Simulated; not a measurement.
## Single-point calculation of CdTe

- system: CdTe (Fm-3m, 2 atoms in the cell)
- method: DFT PBEsol, scalar-relativistic, plane waves, PAW, no spin polarisation

The structure was built on a prototype by a generator; it need not be a known phase.

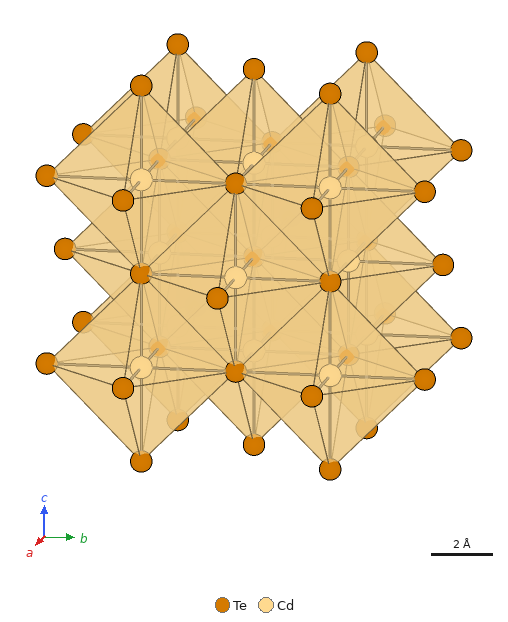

The structure as given in the input (polyhedral view of the cell 4 times as large as that of the calculation, set on its symmetry axes, seen slightly off an axis; polyhedra are completed across the faces of the cell).

### Key numbers

- outcome: converged
- space group (tolerance 0.01 Å): Fm-3m (225)
- electrons treated: 36
- free energy: −15085.7741 eV
- Fermi energy: 7.784 eV
- gap on the k-point mesh: none (metallic)
- pressure: −6.68 GPa
- largest force (length of the vector): under 0.001 eV/Å
- hardware: 1 thread of Intel Xeon @ 2.70GHz, 189 GiB of memory available, shared host
- wall time: 2 s
- peak memory: 0.34 GiB

### Notes

The cell is under a tension of 6.7 GPa at this level, so it is not at its equilibrium volume.

### Input file
```yaml
crystal:
  lattice:
    - [0.0, 3.205, 3.205]
    - [3.205, 0.0, 3.205]
    - [3.205, 3.205, 0.0]
  atoms:
    - { symbol: Te, position: [0.5, 0.5, 0.5] }
    - { symbol: Cd, position: [0.0, 0.0, 0.0] }
basis:
  ecutwfc: 420
kpoints:
  mp_grid: { grid: [6, 6, 6] }
hamiltonian:
  xc: pbesol
scf:
  occupations: { method: gaussian, width: 0.1 }
output:
  forces: true
  stress: true
  eigenvalues: true
```

Run as:
```bash
dft run input.yaml --threads 1 --pin off --max-ram 2560MiB --backend cpu --events-out ev --progress --plain --runs-dir out
```

### What the program printed
```
Engine: dft, x86_64-unknown-linux-gnu
Pseudopotentials: kind: paw
Pseudopotential: Te, paw, valence charge 16, recommended cutoff 420 eV (normal), Te.paw
Pseudopotential: Cd, paw, valence charge 20, recommended cutoff 420 eV (normal), Cd.paw
Functional definition: PBEsol
  exchange = pbesol_x
  correlation = pbesol_c
Crystal: 2 atoms, lattice volume = 65.844 Å³
Basis set: ecut = 420 eV, 1243 PW (Γ), exchange–correlation on 64×64×64 points (8 copies of the dense FFT grid, shifted against one another)
Bands: 22, of which v1, the nominal top of the filled ones, is band 18 counted from 1 (17 counted from 0)
Symmetry: 48 space group operations
Space group: Fm-3m (ITA 225), of the structure as read, at distance tolerance 4.0e-5 Å
k-points: 16 of 216
Non-local potential: Te, projectors of the file, l = 0: 2, l = 1: 2, l = 2: 2, l = 3: 2
Non-local potential: Cd, projectors of the file, l = 0: 3, l = 1: 2, l = 2: 2, l = 3: 1
PAW form: soft (Blöchl's): semilocal exchange-correlation on the pseudo side does not see the compensation charge
PAW frozen core: Te, regenerated for the run's functional, and the local potential with it (the file was generated under x = pbe(κ = 0.804, μ = 0.2195149727645171), c = pbe(β = 0.06672455060314922))
PAW frozen core: Cd, regenerated for the run's functional, and the local potential with it (the file was generated under x = pbe(κ = 0.804, μ = 0.2195149727645171), c = pbe(β = 0.06672455060314922))
PAW one-centre angular grid: Te, 590 points (default); XC on 64 Gauss nodes
PAW one-centre angular grid: Cd, 590 points (default); XC on 64 Gauss nodes
Initial density: superposition of atomic densities (neutral atoms: chi_scale 0, normalization atom), corrected by the library's trained network
Initial wavefunctions: pseudopotential atomic-orbital guess
Functional: x = pbesol(κ = 0.804, μ = 0.12345679012345678), c = pbesol(β = 0.046)
SCF iter   1: F=—  HF=-15085.776587 eV  |F-HF|=—  |Δ(HF+E_count)|=         —  Δρ=3.35e-3  dr2=8.31e-3  ethr=1.77e-3  ⟨swp⟩=5.6  Hψ=1568  notcnv=0
preconditioner: auto → LDOS  [metal: Δε(μ)=0.090 eV  Ē_g=10.665 eV  σ=0.100 eV  W_gap=0.41  n_scr=14 (ndim 8)  ℏωp=19.4 eV  f_vac=0.051  D(μ)=1.55/eV (n_scr^D=14)  β→1.0]
SCF iter   2: F=—  HF=-15085.776246 eV  |F-HF|=—  |Δ(HF+E_count)|=   3.42e-4  Δρ=3.63e-3  dr2=5.49e-3  ethr=2.31e-5  ⟨swp⟩=2.0  Hψ=799  notcnv=0
SCF iter   3: F=—  HF=-15085.774222 eV  |F-HF|=—  |Δ(HF+E_count)|=   2.02e-3  Δρ=5.43e-4  dr2=2.19e-4  ethr=1.53e-5  ⟨swp⟩=2.0  Hψ=615  notcnv=0
SCF iter   4: F=—  HF=-15085.774194 eV  |F-HF|=—  |Δ(HF+E_count)|=   2.83e-5  Δρ=1.22e-4  dr2=1.38e-5  ethr=6.08e-7  ⟨swp⟩=2.1  Hψ=516  notcnv=0
SCF iter   5: F=—  HF=-15085.774141 eV  |F-HF|=—  |Δ(HF+E_count)|=   5.28e-5  Δρ=2.14e-5  dr2=1.66e-7  ethr=3.85e-8  ⟨swp⟩=2.0  Hψ=578  notcnv=0
SCF iter   6: F=-15085.774141 eV  HF=-15085.774141 eV  |F-HF|=1.62e-8  |Δ(HF+E_count)|=   3.19e-7  Δρ=4.87e-6  dr2=1.07e-8  ethr=2.78e-10  ⟨swp⟩=6.0  Hψ=1453  notcnv=0
SCF 1 converged in 6 iterations: F = -15085.774141 eV  dr2 = 1.07e-8
  greatest PAW one-centre occupation: 1.000 electrons in one spin orbital (limit 2), on the Cd atom at site 1 (counted from 0), in its partial waves of l = 0
SCF converged after 6 iterations
Free energy (F): -15085.774141 eV
Harris-Foulkes:  -15085.774141 eV  (|F-HF|=1.62e-8)
Internal energy: -15085.766980 eV  (E = F + TS)
E sigma→0 (E₀):  -15085.770561 eV
Entropy (-TS):   -0.007161 eV (-3.581 meV/atom)
Fermi energy:    7.784447 eV
--- Per-component energies (eV) ---
  E_band       = -775.140595
  E_kinetic    = 682.382633
  E_local      = -4937.978816  (includes V_loc(G=0)·N_el)
  E_nonlocal   = -270.827292
  E_hartree    = 2497.544996
  E_xc         = -296.376802
  E_vxc        = -321.942166  (∫ρ·V_xc dr)
  E_paw        = -8599.597561  (= ΣΔE_a)
  E_vpaw       = -921.867740  (= ΣTr[D̂ρ^β])
  E_aug_tail   = -0.000192  (compensation charges beyond the density's cutoff)
  E_ewald      = -4161.630720
  E_core_change = 0.716775  (= ΣΔE_core)
  E_smearing   = -0.007161  (= −TS)
  E_closure    = 0.000000  (closes the sum)
  Σ components = -15085.774141   (vs F -15085.774141, Δ=0.00e0)
--- Forces (eV/Å), atoms counted from 1 ---
  atom   1  Te     0.00000000    -0.00000000    -0.00000000
  atom   2  Cd    -0.00000000     0.00000000    -0.00000000
  max |Σ_I F_I| component: 4.58e-29 eV/Å
--- Stress (GPa, compression-positive) ---
       -6.676418       0.000000       0.000000
        0.000000      -6.676418      -0.000000
       -0.000000       0.000000      -6.676418
  P = ⅓ Tr σ = -6.6764 GPa (-66.764 kbar)
--- Band table (eV; the first three rows and the last of 16) ---
  k-point 0: bands = ["-94.2892", "-55.3825", "-55.3825", "-55.3825", "-28.1684", "-28.1684", "-28.1664", "-28.1664", "-28.1664", "-3.0853", "-0.2917", "-0.2917", "-0.2623", "-0.2623", "-0.2623", "7.3817", "7.4128", "7.4128", "7.4128", "14.7847", "14.7847", "14.7847"]
  k-point 1: bands = ["-94.2892", "-55.3825", "-55.3825", "-55.3825", "-28.1684", "-28.1684", "-28.1663", "-28.1663", "-28.1663", "-2.9259", "-0.3123", "-0.3123", "-0.2664", "-0.2507", "-0.2507", "5.4704", "7.4676", "7.4676", "9.1959", "13.2138", "13.5882", "13.5883"]
  k-point 2: bands = ["-94.2892", "-55.3825", "-55.3825", "-55.3825", "-28.1683", "-28.1683", "-28.1662", "-28.1660", "-28.1660", "-2.5547", "-0.3565", "-0.3565", "-0.2806", "-0.2237", "-0.2237", "3.9277", "7.6047", "7.6047", "10.2121", "12.0317", "12.2708", "12.2708"]
  k-point 15: bands = ["-94.2892", "-55.3825", "-55.3825", "-55.3825", "-28.1686", "-28.1681", "-28.1663", "-28.1657", "-28.1655", "-2.4193", "-0.3073", "-0.2784", "-0.2205", "-0.1849", "0.1551", "4.7904", "4.9699", "5.6088", "8.7719", "13.1665", "13.2480", "15.1994"]
```

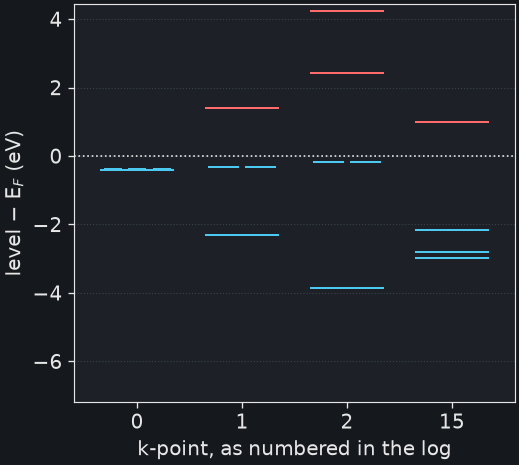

Kohn–Sham levels near the Fermi level (dotted) at the few k-points that the log prints; levels within 0.02 eV of each other stand side by side. The system is metallic on the full mesh.
